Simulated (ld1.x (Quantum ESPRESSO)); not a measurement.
# A PAW potential for palladium, from input to tests

Aim: build the potential from the settings below, then test how well it stands in for the atom: other configurations, scattering, ghost states and the plane-wave cutoff that it needs.

Method: ld1.x (Quantum ESPRESSO) 7.5, PBEsol, scalar-relativistic.

### 1 The design

The settings as typed:

```
element                 : palladium (Pd, Z = 46)
type                    : PAW
frozen core             : [Kr]
valence charge          : 10
reference configuration : 4d10 5s0
partial waves           : 5s (bound, empty): rcut 2.00, rcutus 2.55 bohr; 5s channel at 1.4 Ry: rcut 2.00, rcutus 2.55 bohr; 5p channel at 0.05 Ry: rcut 2.00, rcutus 2.50 bohr; 5p channel at 2.6 Ry: rcut 2.00, rcutus 2.50 bohr; 4d (bound): rcut 1.15, rcutus 1.50 bohr; 4d channel at 0.85 Ry: rcut 1.15, rcutus 1.50 bohr
local potential         : all-electron potential smoothed inside 1.35 bohr (lloc = -2)
core correction         : Bessel-smoothed model core inside 0.90 bohr
augmentation charge     : BESSEL, radius 0.90 bohr
```

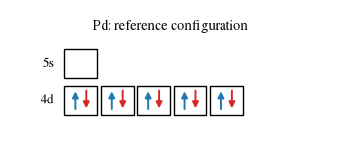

The outer shells as boxes. The arrows follow Hund's rule for the drawing; the calculation itself is spin-unpolarised.

### 2 The generation run

File Pd.in:

```
 &input
   title='Pd', zed=46., rel=1, dft='PBESOL', iswitch=3,
   config='[Kr] 4d10 5s0 5p-2',
   nld=3, rlderiv=2.75, eminld=-2.0, emaxld=5.0, deld=0.02
 /
 &inputp
   pseudotype=3, lpaw=.true., tm=.true., lloc=-2, rcloc=1.35,
   nlcc=.true., new_core_ps=.true., rcore=0.90,
   which_augfun='BESSEL', rmatch_augfun=0.90,
   file_pseudopw='Pd.UPF', file_wfcaegen='ae.wfc', file_wfcncgen='nc.wfc', file_beta='beta', file_chi='chi', file_wfcusgen='us.wfc'
 /
6
5S  1  0   0.00   0.00  2.00  2.55  0.0
5S  1  0   0.00   1.40  2.00  2.55  0.0
5P  2  1  -2.00   0.05  2.00  2.50  0.0
5P  2  1  -2.00   2.60  2.00  2.50  0.0
4D  3  2  10.00   0.00  1.15  1.50  0.0
4D  3  2   0.00   0.85  1.15  1.50  0.0
 &test
   configts(1)='4d10 5s0'
 /
```

On the command line:

```bash
$ ld1.x < Pd.in > Pd.out
```

What the program wrote to Pd.out (without the banner and most projector matrices):

```text
     Program LD1 v.7.5
     --------------------------- All-electron run ----------------------------

     Pd
     scalar relativistic calculation

     atomic number is 46.00
     dft =PBESOL   lsd =0 sic =0 latt =0  beta=0.20 tr2=1.0E-14
     Exchange-correlation= PBESOL
                           (   1   4  10   8   0   0   0)
     mesh =1235 r(mesh) =  99.12271 a.u. xmin = -7.00 dx = 0.01250
     1 Ry =  13.60569312 eV, c = 137.03599908

     n l     nl                  e(Ry)          e(Ha)          e(eV)
     1 0     1S 1( 2.00)     -1775.1810      -887.5905    -24152.5680
     2 0     2S 1( 2.00)      -259.1910      -129.5955     -3526.4728
     2 1     2P 1( 6.00)      -232.4207      -116.2103     -3162.2446
     3 0     3S 1( 2.00)       -46.7061       -23.3530      -635.4688
     3 1     3P 1( 6.00)       -37.9083       -18.9542      -515.7688
     4 0     4S 1( 2.00)        -6.2656        -3.1328       -85.2473
     4 1     4P 1( 6.00)        -3.7588        -1.8794       -51.1404
     3 2     3D 1(10.00)       -23.9237       -11.9619      -325.4986
     4 2     4D 1(10.00)        -0.2977        -0.1488        -4.0500
     5 0     5S 1( 0.00)        -0.2423        -0.1211        -3.2962

     final scf error:  8.7E-15 reached in  26 iterations

     Etot =  -10086.867267 Ry,   -5043.433634 Ha, -137238.820611 eV

     Ekin =   10461.850967 Ry,    5230.925484 Ha,  142340.733761 eV
     Encl =  -24380.167815 Ry,  -12190.083908 Ha, -331709.081578 eV
     Eh   =    4114.305882 Ry,    2057.152941 Ha,   55977.983248 eV
     Exc  =    -282.856302 Ry,    -141.428151 Ha,   -3848.456042 eV

     normalization and overlap integrals

     s(1S/1S) =  1.000000  <r> =   0.0319  <r2> =    0.0014  r(max) =   0.0207
     s(2S/2S) =  1.000000  <r> =   0.1384  <r2> =    0.0226  r(max) =   0.1175
     s(2P/2P) =  1.000000  <r> =   0.1207  <r2> =    0.0178  r(max) =   0.0938
     s(3S/3S) =  1.000000  <r> =   0.3796  <r2> =    0.1648  r(max) =   0.3401
     s(3P/3P) =  1.000000  <r> =   0.3789  <r2> =    0.1668  r(max) =   0.3358
     s(4S/4S) =  1.000000  <r> =   0.9467  <r2> =    1.0170  r(max) =   0.8469
     s(4P/4P) =  1.000000  <r> =   1.0444  <r2> =    1.2538  r(max) =   0.9129
     s(3D/3D) =  1.000000  <r> =   0.3578  <r2> =    0.1527  r(max) =   0.2819
     s(4D/4D) =  1.000000  <r> =   1.5889  <r2> =    3.2425  r(max) =   1.1012
     s(5S/5S) =  1.000000  <r> =   3.4145  <r2> =   13.7121  r(max) =   2.6748

     ------------------------ End of All-electron run ------------------------

     --------------------- Generating PAW atomic setup --------------------

      Generating local potential from pseudized AE potential:
      Matching radius rcloc =   1.3500
      Enforcing V''(0)=0 (lloc=-2)

      Local pseudo, rcloc= 1.345 Estimated cut-off energy=    17.87 Ry

      Computing core charge for nlcc:

       r > 0.90 : true rho core
      Core charge pseudized with two Bessel functions
      Integrated core pseudo-charge :  11.23
      Wfc-us  5S rcutus= 2.576  Estimated cut-off energy=     6.63 Ry
      Wfc-us  5S rcutus= 2.576  Estimated cut-off energy=     9.86 Ry
      Wfc-us  5P rcutus= 2.513  Estimated cut-off energy=    11.10 Ry
      Wfc-us  5P rcutus= 2.513  Estimated cut-off energy=    15.51 Ry
      Wfc-us  4D rcutus= 1.486  Estimated cut-off energy=    51.64 Ry
      Wfc-us  4D rcutus= 1.486  Estimated cut-off energy=    56.01 Ry

     Required augmentation: BESSEL   radius:    0.900000
     Suggested rho cutoff for augmentation: 122.15 Ry

     Estimated PAW energy = -325.903730 Ryd

     The PAW screened D coefficients
     0.78228     0.99827     0.00000     0.00000     0.00000     0.00000
     0.99827     1.29545     0.00000     0.00000     0.00000     0.00000
     0.00000     0.00000     0.25753     0.42068     0.00000     0.00000
     0.00000     0.00000     0.42068     0.69928     0.00000     0.00000
     0.00000     0.00000     0.00000     0.00000    -0.80307    -0.57834
     0.00000     0.00000     0.00000     0.00000    -0.57834    -0.41006

     The PAW descreened D coefficients (US)
    -0.32214    -0.41216     0.00000     0.00000     0.00000     0.00000
    -0.41216    -0.51344     0.00000     0.00000     0.00000     0.00000
     0.00000     0.00000     0.24754     0.14705     0.00000     0.00000
     0.00000     0.00000     0.14705    -0.01511     0.00000     0.00000
     0.00000     0.00000     0.00000     0.00000    -0.06404     0.02677
     0.00000     0.00000     0.00000     0.00000     0.02677     0.07975

     ------------------- End of pseudopotential generation -------------------

     [... the all-electron block is printed once more ...]


     Computing logarithmic derivative in   2.75972
     Computing logarithmic derivative in   2.75972
     Computing the partial wave expansion
     R is outside the sphere for l=    0 j= 0.00
     R is outside the sphere for l=    0 j= 0.00
     R is outside the sphere for l=    1 j= 0.00
     R is outside the sphere for l=    1 j= 0.00
     R is outside the sphere for l=    2 j= 0.00
     R is outside the sphere for l=    2 j= 0.00

     ---------------------- Testing the pseudopotential ----------------------

     Pd
     scalar relativistic calculation

     atomic number is 46.00   valence charge is 10.00
     dft = SLA  PW   PSX  PSC   lsd =0 sic =0 latt =0  beta=0.20 tr2=1.0E-14
     mesh =1235 r(mesh) =  99.12271 xmin = -7.00 dx = 0.01250

     n l     nl             e AE (Ry)        e PS (Ry)    De AE-PS (Ry)
     3 2     4D   1(10.00)       -0.29767       -0.29768        0.00000
     1 0     5S   1( 0.00)       -0.24226       -0.24226        0.00000

     eps = 3.3E-15  iter =  4

     Etot =  -10086.867267 Ry,   -5043.433634 Ha, -137238.820611 eV
     Etotps =  -325.903756 Ry,    -162.951878 Ha,   -4434.146492 eV

     Ekin =     128.588157 Ry,      64.294078 Ha,    1749.530999 eV
     Encl =    -229.995025 Ry,    -114.997513 Ha,   -3129.241735 eV
     Ehrt =      58.359405 Ry,      29.179702 Ha,     794.020155 eV
     Ecxc =    -282.856292 Ry,    -141.428146 Ha,   -3848.455911 eV
     (Ecc =     -19.215196 Ry,      -9.607598 Ha,    -261.436064 eV)

     ---------------------- End of pseudopotential test ----------------------
```

Run time: 1.8 s. Hardware: 1 thread of Neoverse-V1, shared host. (Generation and the later configuration tests together.)

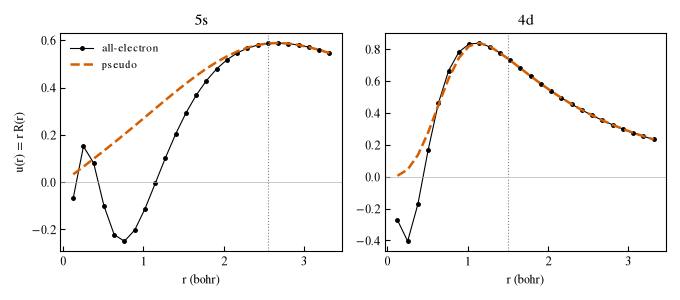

All-electron and pseudo partial waves (5s, 4d), with the matching radii dotted. The curves join 26 sampled radii, too few to resolve the innermost nodes.

### 3 Configuration tests

File Pd.test.in:

```
 &input
   title='Pd', zed=46., rel=1, dft='PBESOL', iswitch=2,
   config='[Kr] 4d10 5s0 5p-2'
 /
 &test
   file_pseudo='Pd.UPF', nconf=8,
   configts(1)='4d10 5s0',
   configts(2)='4d9 5s0',
   configts(3)='4d8 5s0',
   configts(4)='4d7 5s0',
   configts(5)='4d8 5s1',
   configts(6)='4d9 5s1',
   configts(7)='4d9.5 5s0',
   configts(8)='4d6 5s0'
 /
```

On the command line:

```bash
$ ld1.x < Pd.test.in > Pd.test.out
```

Pd.test.out, the pseudopotential blocks:

```text
     ---------------------- Testing the pseudopotential ----------------------

     Pd
     scalar relativistic calculation

     atomic number is 46.00   valence charge is 10.00
     dft =SLA  PW   PSX  PSC   lsd =0 sic =0 latt =0  beta=0.20 tr2=1.0E-14
     mesh =1235 r(mesh) =  99.12271 xmin = -7.00 dx = 0.01250

     n l     nl             e AE (Ry)        e PS (Ry)    De AE-PS (Ry)
     3 2     4D   1(10.00)       -0.29767       -0.29768        0.00000
     1 0     5S   1( 0.00)       -0.24226       -0.24226        0.00000

     eps = 3.2E-15  iter =  4

     Etot =  -10086.867267 Ry,   -5043.433634 Ha, -137238.820611 eV
     Etotps =  -325.903756 Ry,    -162.951878 Ha,   -4434.146492 eV

     Ekin =     128.588157 Ry,      64.294078 Ha,    1749.530999 eV
     Encl =    -229.995025 Ry,    -114.997513 Ha,   -3129.241735 eV
     Ehrt =      58.359405 Ry,      29.179702 Ha,     794.020155 eV
     Ecxc =    -282.856292 Ry,    -141.428146 Ha,   -3848.455911 eV
     (Ecc =     -19.215196 Ry,      -9.607598 Ha,    -261.436064 eV)

     ---------------------- End of pseudopotential test ----------------------

     ---------------------- Testing the pseudopotential ----------------------

     Pd
     [...]
     n l     nl             e AE (Ry)        e PS (Ry)    De AE-PS (Ry)
     3 2     4D   1( 9.00)       -1.07438       -1.07828        0.00390
     1 0     5S   1( 0.00)       -0.80812       -0.80811       -0.00001

     eps = 2.8E-15  iter =  7

     Etot =  -10086.196958 Ry,   -5043.098479 Ha, -137229.700583 eV
     Etotps =  -325.232085 Ry,    -162.616042 Ha,   -4425.007941 eV
     dEtot_ae =       0.670310 Ry
     dEtot_ps =       0.671671 Ry,   Delta E=      -0.001361 Ry

     [...]
     ---------------------- End of pseudopotential test ----------------------

     ---------------------- Testing the pseudopotential ----------------------

     Pd
     [...]
     n l     nl             e AE (Ry)        e PS (Ry)    De AE-PS (Ry)
     3 2     4D   1( 8.00)       -2.00795       -2.02552        0.01757  !
     1 0     5S   1( 0.00)       -1.48215       -1.48538        0.00323

     eps = 9.4E-16  iter =  7

     Etot =  -10084.666889 Ry,   -5042.333444 Ha, -137208.882938 eV
     Etotps =  -323.692205 Ry,    -161.846103 Ha,   -4404.056808 eV
     dEtot_ae =       2.200378 Ry
     dEtot_ps =       2.211551 Ry,   Delta E=      -0.011173 Ry

     [...]
     ---------------------- End of pseudopotential test ----------------------

     ---------------------- Testing the pseudopotential ----------------------

     Pd
     [...]
     n l     nl             e AE (Ry)        e PS (Ry)    De AE-PS (Ry)
     3 2     4D   1( 7.00)       -3.05915       -3.10414        0.04499  !
     1 0     5S   1( 0.00)       -2.23851       -2.25116        0.01265  !

     eps = 3.0E-16  iter =  7

     Etot =  -10082.142347 Ry,   -5041.071174 Ha, -137174.534798 eV
     Etotps =  -321.137397 Ry,    -160.568698 Ha,   -4369.296869 eV
     dEtot_ae =       4.724920 Ry
     dEtot_ps =       4.766359 Ry,   Delta E=      -0.041439 Ry

     [...]
     ---------------------- End of pseudopotential test ----------------------

     ---------------------- Testing the pseudopotential ----------------------

     Pd
     [...]
     n l     nl             e AE (Ry)        e PS (Ry)    De AE-PS (Ry)
     3 2     4D   1( 8.00)       -1.32192       -1.33560        0.01368  !
     1 0     5S   1( 1.00)       -0.91729       -0.91743        0.00014

     eps = 7.9E-15  iter = 11

     Etot =  -10085.862976 Ry,   -5042.931488 Ha, -137225.156527 eV
     Etotps =  -324.890086 Ry,    -162.445043 Ha,   -4420.354809 eV
     dEtot_ae =       1.004292 Ry
     dEtot_ps =       1.013670 Ry,   Delta E=      -0.009378 Ry

     [...]
     ---------------------- End of pseudopotential test ----------------------

     ---------------------- Testing the pseudopotential ----------------------

     Pd
     [...]
     n l     nl             e AE (Ry)        e PS (Ry)    De AE-PS (Ry)
     3 2     4D   1( 9.00)       -0.49231       -0.49575        0.00344
     1 0     5S   1( 1.00)       -0.32157       -0.32079       -0.00078

     eps = 2.6E-15  iter =  9

     Etot =  -10086.756224 Ry,   -5043.378112 Ha, -137237.309789 eV
     Etotps =  -325.791094 Ry,    -162.895547 Ha,   -4432.613642 eV
     dEtot_ae =       0.111043 Ry
     dEtot_ps =       0.112662 Ry,   Delta E=      -0.001619 Ry

     [...]
     ---------------------- End of pseudopotential test ----------------------

     ---------------------- Testing the pseudopotential ----------------------

     Pd
     [...]
     n l     nl             e AE (Ry)        e PS (Ry)    De AE-PS (Ry)
     3 2     4D   1( 9.50)       -0.66251       -0.66357        0.00106
     1 0     5S   1( 0.00)       -0.50902       -0.50883       -0.00020

     eps = 9.5E-15  iter =  7

     Etot =  -10086.629427 Ry,   -5043.314713 Ha, -137235.584623 eV
     Etotps =  -325.665715 Ry,    -162.832857 Ha,   -4430.907773 eV
     dEtot_ae =       0.237841 Ry
     dEtot_ps =       0.238041 Ry,   Delta E=      -0.000201 Ry

     [...]
     ---------------------- End of pseudopotential test ----------------------

     ---------------------- Testing the pseudopotential ----------------------

     Pd
     [...]
     n l     nl             e AE (Ry)        e PS (Ry)    De AE-PS (Ry)
     3 2     4D   1( 6.00)       -4.20700       -4.29523        0.08824  !
     1 0     5S   1( 0.00)       -3.06384       -3.09337        0.02953  !

     eps = 6.1E-15  iter =  9

     Etot =  -10078.517114 Ry,   -5039.258557 Ha, -137125.210982 eV
     Etotps =  -317.446489 Ry,    -158.723244 Ha,   -4319.079507 eV
     dEtot_ae =       8.350154 Ry
     dEtot_ps =       8.457267 Ry,   Delta E=      -0.107114 Ry

     [...]
     ---------------------- End of pseudopotential test ----------------------
```

The tests as a table, with energies relative to 4d10 5s0.

| valence configuration | charge | ΔE all-electron (eV) | error AE − PS (meV) |
| --- | --- | --- | --- |
| 4d9 5s0 | +1 | 9.120 | -19 |
| 4d8 5s0 | +2 | 29.938 | -152 |
| 4d7 5s0 | +3 | 64.286 | -564 |
| 4d8 5s1 | +1 | 13.664 | -128 |
| 4d9 5s1 | 0 | 1.511 | -22 |
| 4d9.5 5s0 | +0.5 | 3.236 | -2.7 |
| 4d6 5s0 | +4 | 113.610 | -1457 |

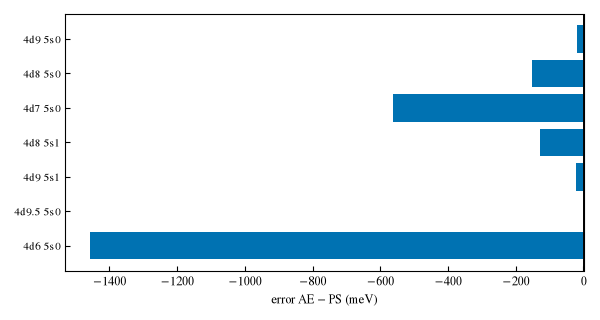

Error of the potential in each test configuration.

### 4 Logarithmic derivatives

Taken from the files of the generation run. The phase is arctan(r·u′/u) with u = r·R, unwrapped, with energies in Ry. A pole is an energy at which the radial function vanishes at the test radius. The pseudo phase is shifted by a multiple of π to meet the all-electron one at the reference energy. Levels narrower than the energy grid can be missing from the poles. The last column is the largest difference on the grid between −1 and +1 Ry.

```tsv
channel	radius (bohr)	reference (Ry)	poles AE	poles PS	window around the reference with phases within 0.05 rad (Ry)	largest difference near zero (rad)
s	2.76	-0.24	1.66	-1.81, 1.66	-1.8 to 4.6	0.000
p	2.76	0.05	2.80	1.74, 2.80	below 1.7	0.008
d	2.76	-0.30	-0.07, 4.94	-0.07, 4.94	the whole range	0.000
```

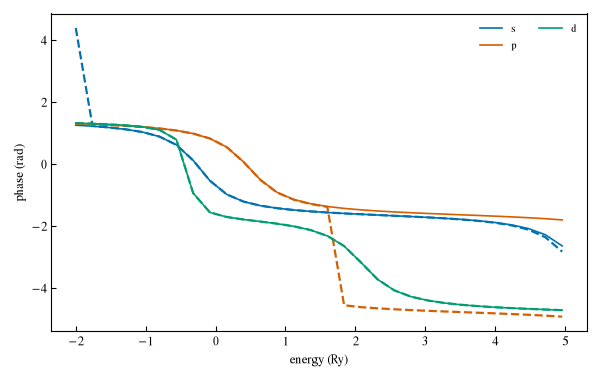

Phases by channel: all-electron solid, pseudo dashed.

### 5 Cutoff and ghost test in a Bessel basis

A separate test, outside the generator: the pseudo-atom's Hamiltonian at the reference potential is diagonalised in spherical Bessel functions j_l(qr) that vanish at 20 bohr, with q² up to the cutoff.

All-electron valence levels (Ry): 5s -0.2423, 4d -0.2977. The lowest levels of each channel (Ry) by cutoff; the last column sums, over occupied levels, occupation times the distance from the level at 400 Ry. A positive value at high cutoff is not a bound level.

| cutoff (Ry) | s #1 | s #2 | p #1 | d #1 | f #1 | Σ f·Δε (mRy) |
| --- | --- | --- | --- | --- | --- | --- |
| 8 | -0.2422 | 0.0225 | -0.0164 | 0.0664 | 0.1143 | 3641.4 |
| 12 | -0.2422 | -0.0433 | -0.0165 | 0.0649 | 0.1143 | 3626.1 |
| 18 | -1.4319 | -0.2423 | -0.0165 | 0.0046 | 0.1143 | 3023.1 |
| 25 | -1.7305 | -0.2423 | -0.0165 | -0.1555 | 0.1143 | 1422.3 |
| 35 | -1.7966 | -0.2423 | -0.0165 | -0.2775 | 0.1143 | 201.8 |
| 45 | -1.7985 | -0.2423 | -0.0165 | -0.2960 | 0.1143 | 16.9 |
| 50 | -1.7987 | -0.2423 | -0.0165 | -0.2971 | 0.1143 | 6.0 |
| 55 | -1.7992 | -0.2423 | -0.0165 | -0.2972 | 0.1143 | 5.7 |
| 70 | -1.8002 | -0.2423 | -0.0165 | -0.2974 | 0.1143 | 2.7 |
| 90 | -1.8004 | -0.2423 | -0.0165 | -0.2977 | 0.1143 | 0.6 |
| 110 | -1.8004 | -0.2423 | -0.0165 | -0.2977 | 0.1143 | 0.5 |
| 400 | -1.8004 | -0.2423 | -0.0165 | -0.2977 | 0.1143 | 0.0 |

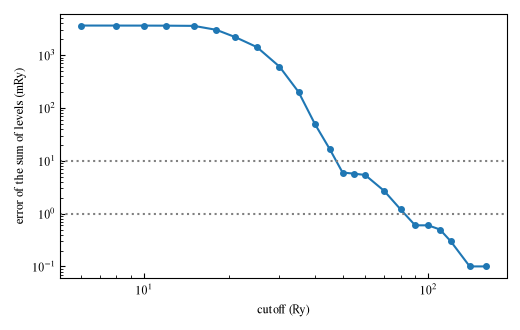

Occupation-weighted error of the valence levels against the cutoff; the dotted lines mark 10 and 1 mRy.

The sum stays within 10 mRy from 50 Ry and within 1 mRy from 90 Ry. The sum leaves out empty levels, which can need more. Ghost test: ghost state, bound below the all-electron valence or empty levels of the same l: s at -24.5 eV.

### 6 Summary of results

| quantity | value |
| --- | --- |
| cutoffs for 10 and 1 mRy, occupied levels | 50 Ry and 90 Ry |
| bound ghosts | s at -24.50 eV |
| largest test error (AE − PS) | -1457 meV, for 4d6 5s0 |
| largest phase difference near zero energy, channels read | 0.008 rad |
| lowest eigenvalue of the overlap (Bessel basis) | 0.339 (s) |

What this shows: A bound ghost (s) makes it unfit for use: electrons can fall into a state that the atom doesn't have. By total energies transferability is poor: the largest error is 1457 meV on 113.6 eV, for 4d6 5s0. That test lies far up in energy; among those under 40 eV, nearer to bonding, the largest error is 152 meV. The potential is of middling hardness: the looser tolerance needs 50 Ry. Near zero energy the phases of the channels with partial waves agree within 0.008 rad. The pseudo curves have poles with no partner nearby in the atom's: s at -1.81 Ry, p at 1.74 Ry. At positive energy that is a spurious or a displaced resonance. These are tests on the free atom; a crystal test is still owed.
